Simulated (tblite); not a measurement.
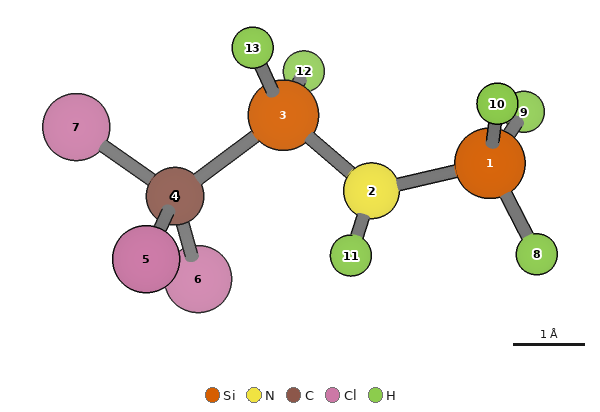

The input geometry (ball-and-stick view, seen at a tilt; atoms are numbered from 1 in the order of the input). Bond lengths as drawn: C–Cl 1.77 Å, C–Si 1.94 Å, H–N 1.01 Å, H–Si 1.46 Å and N–Si 1.71 to 1.75 Å.

# Frequency calculation of CH₆Cl₃NSi₂

The run: frequency calculation of CH₆Cl₃NSi₂. Method and program: GFN2-xTB harmonic vibrations, gas phase (tblite 0.8.0).

It belongs to a series of runs on one base structure; here: H on Si replaced by CCl3.

Input
```
{"job": {"kind": "ir", "xc": "GFN2-xTB", "basis": "xTB"}, "charge": 0, "multiplicity": 1}
Si     2.387173    -0.117967    -0.386103
N      0.644728    -0.238845    -0.407640
Si    -0.453094     0.351122     0.764259
C     -2.202018     0.005131     0.005893
Cl    -2.418964    -1.728363    -0.306678
Cl    -2.410454     0.876656    -1.522272
Cl    -3.459768     0.532299     1.133936
H      2.819238    -0.603220    -1.694511
H      2.711396     1.287583    -0.156798
H      2.924493    -0.939069     0.701183
H      0.263078    -0.864713    -1.100102
H     -0.358229     1.798783     0.908183
H     -0.451968    -0.358909     2.042922
```

The first line tells a small driver script what to run in tblite; the rest is the geometry in Å.

Launch command:
```bash
OMP_NUM_THREADS=1 python <driver script> task.json out
```

What the program printed
```
mode    cm-1     km/mol
  1      24.7      0.02
  2      36.4      0.36
  3      61.3      1.14
  4      74.4      2.80
  5     130.2      0.01
  6     155.8      1.35
  7     167.4      1.89
  8     242.6      2.51
  9     247.5      6.21
 10     259.6     61.61
 11     295.4     15.11
 12     424.8      1.38
 13     506.7     34.54
 14     537.6      7.25
 15     576.4     56.98
 16     590.8     66.12
 17     650.1     15.48
 18     670.6      4.21
 19     722.1     99.81
 20     737.2    305.52
 21     746.5    185.02
 22     775.1    132.42
 23     784.0    162.46
 24     812.2    539.01
 25     847.6     29.38
 26    1000.8    160.44
 27    1188.2    443.75
 28    2240.6    219.19
 29    2271.9    253.60
 30    2276.7    224.70
 31    2281.7    248.48
 32    2322.8    187.97
 33    3454.6      1.78
```

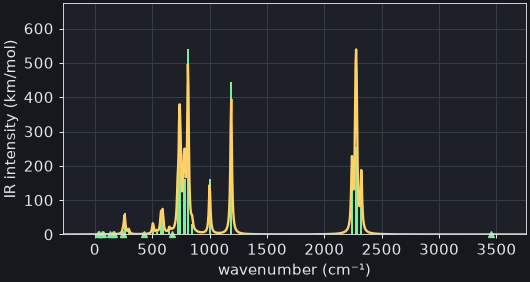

Harmonic infrared spectrum, unscaled: sticks (degenerate modes added up, dark ones marked on the axis) with a Lorentzian envelope of 16 cm⁻¹ full width, scaled to the tallest stick. 33 modes from 25 to 3455 cm⁻¹, none imaginary. The strongest line is at 812 cm⁻¹ (539 km/mol).

Key numbers

| quantity | value |
| --- | --- |
| outcome | converged |
| total energy | −687.8922 eV |
| zero-point energy | 40.1910 kcal/mol |
| hardware | 1 CPU thread, shared host |
| wall time | 2.1 s |
| peak memory | 0.18 GiB |

Hardware: one thread of Intel Xeon at 2.5 GHz. The machine was shared with other jobs.
